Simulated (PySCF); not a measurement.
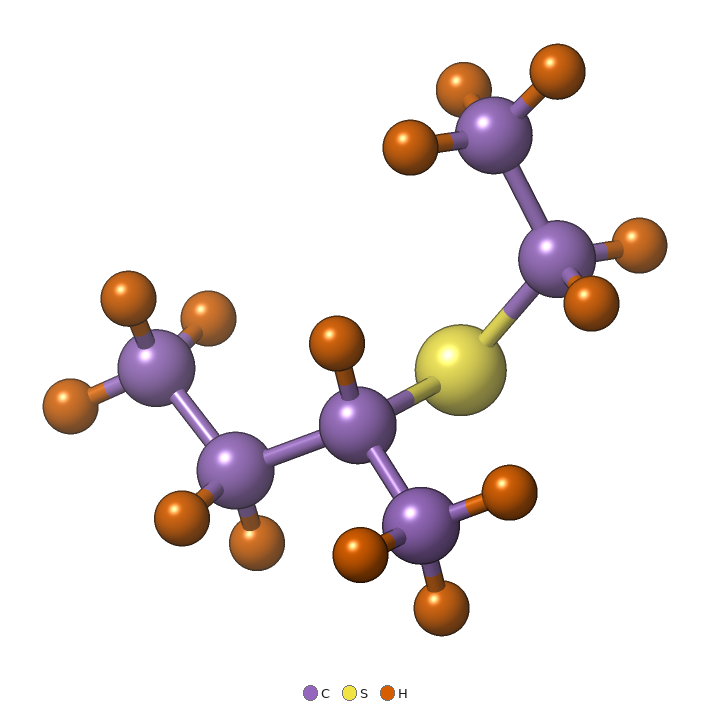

The picture shows a molecular structure as a ball-and-stick model.

**Which formula does it have?**

C6H14S, 21 atoms: 6 carbon, 14 hydrogen and 1 sulfur.

**Name functional groups in it.**

Among them: thioether.

**How many bonds of each kind are drawn?**

14 C–H, 4 C–C, 2 C–S.

The parts below concern this one geometry. Atoms keep their numbers from picture to picture. Computed geometry: PBE0-D3(BJ)/def2-SVP optimisation. No frequency run is at hand to confirm it as a minimum.

**Shape**

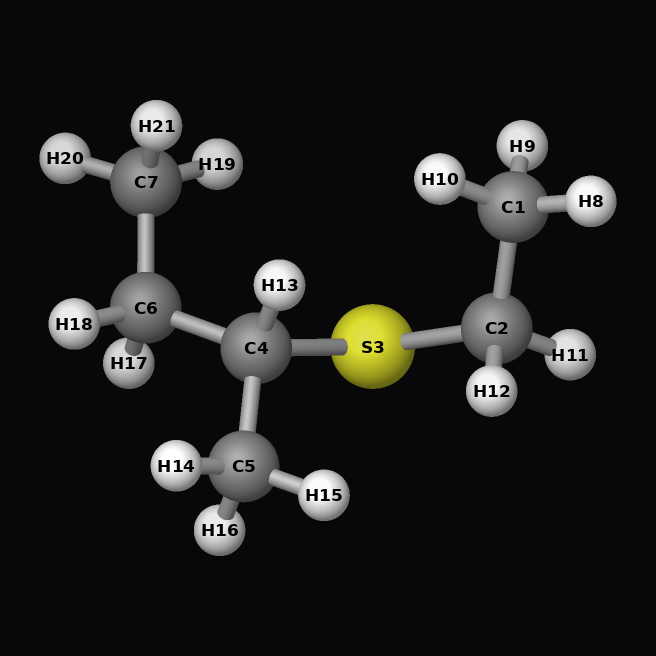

Atoms carry their numbers in the input. No frequency run is at hand to confirm it as a minimum.

**Describe the coordination of atom 4.**

C4 has 4 neighbours (S3 at 1.83, C5 at 1.52, C6 at 1.53, H13 at 1.10 Å); the arrangement is tetrahedral.

**How are the neighbours of atom 7 arranged?**

C7 has 4 neighbours (C6 at 1.52, H19 at 1.10, H20 at 1.10, H21 at 1.10 Å); the arrangement is tetrahedral.

**What is the geometry at C1?**

C1 has 4 neighbours (C2 at 1.52, H8 at 1.10, H9 at 1.10, H10 at 1.10 Å); the arrangement is tetrahedral.

**What is the geometry at S3?**

S3 has 2 neighbours (C2 at 1.82, C4 at 1.83 Å); the arrangement is bent.

**What is the dihedral angle C2–S3–C4–C5?**

82° in size, that is about perpendicular.

**NMR shielding**

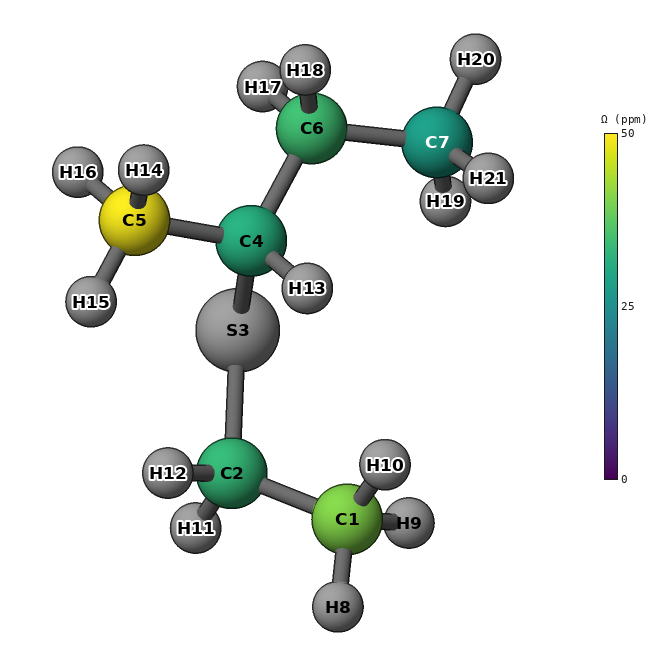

The C atoms are coloured by the span of their shielding tensor. No frequency run is at hand to confirm it as a minimum. Properties computed with GIAO PBE0/pcSseg-1 NMR shielding, non-relativistic, IEF-PCM methanol (PySCF 2.14.0). Principal shieldings σ11 ≤ σ22 ≤ σ33, span Ω = σ33 − σ11, skew κ = 3(σiso − σ22)/Ω.

**Which C atom has the most anisotropic shielding?**

C5, with a span of 49 ppm.

Give the shielding tensors of the C atoms.

```
atom    σ11    σ22    σ33   σiso     Ω      κ
  C1  145.3  171.3  186.0  167.6  40.7  −0.28
  C2  140.8  152.7  174.3  155.9  33.6   0.29
  C4  118.8  148.2  150.3  139.1  31.5  −0.87
  C5  136.0  158.4  185.1  159.8  49.1   0.09
  C6  137.0  150.2  171.6  153.0  34.7   0.23
  C7  157.6  168.0  185.6  170.4  28.0   0.25
```

Shieldings and span in ppm.

**Excitation**

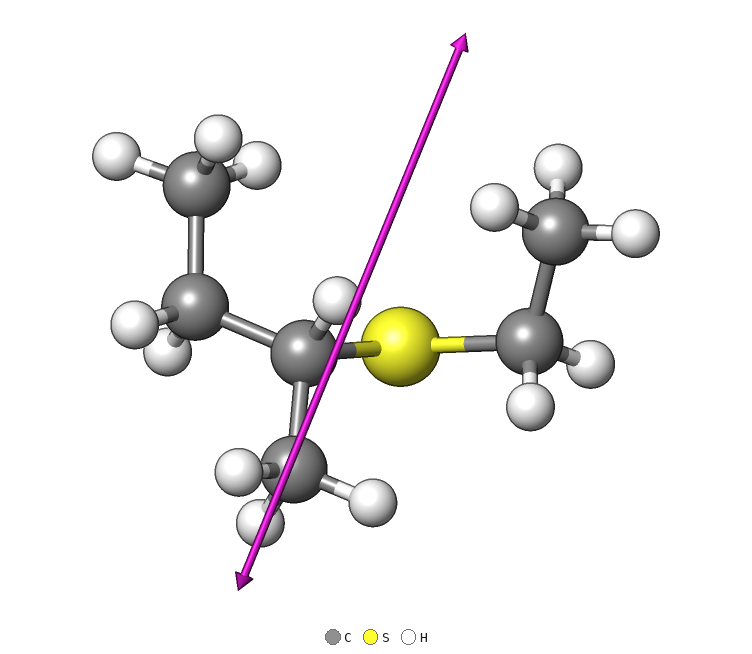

The double arrow shows the direction of the transition dipole to excited singlet state 2 (its length means nothing). No frequency run is at hand to confirm it as a minimum. Level of theory: TDDFT CAM-B3LYP/def2-SVPD, vertical, gas phase, core orbitals frozen in the response (PySCF 2.14.0).

**Where does the transition lie, and how strong is it?**

6.19 eV (200 nm), oscillator strength 0.040, mainly HOMO → LUMO (weight 0.66); transition dipole 1.31 D.

**Quadrupole coupling**

No frequency run is at hand to confirm it as a minimum. Electric field gradients from the ground-state density, PBE0/pcSseg-1 in benzene (IEF-PCM) (PySCF 2.14.0), non-relativistic apart from any core potentials.

Give the largest field-gradient component, the quadrupole coupling constant and the asymmetry for 33S at S3 (Q = −67.81 mb).

| atom | V_zz (a.u.) | e²qQ/h (MHz) | η |
| --- | --- | --- | --- |
| S3 | −2.929 | 46.7 | 0.60 |

Wall time of the runs with 21 atoms in the input: PBE0/pcSseg-1 NMR shielding (2 runs), 72 to 79 s each; TDDFT CAM-B3LYP/def2-SVPD, 2.5 min; PBE0-D3(BJ)/def2-SVP geometry optimisation, 3.2 min. They ran on one thread (processor not recorded). Each time covers all that its run computed.
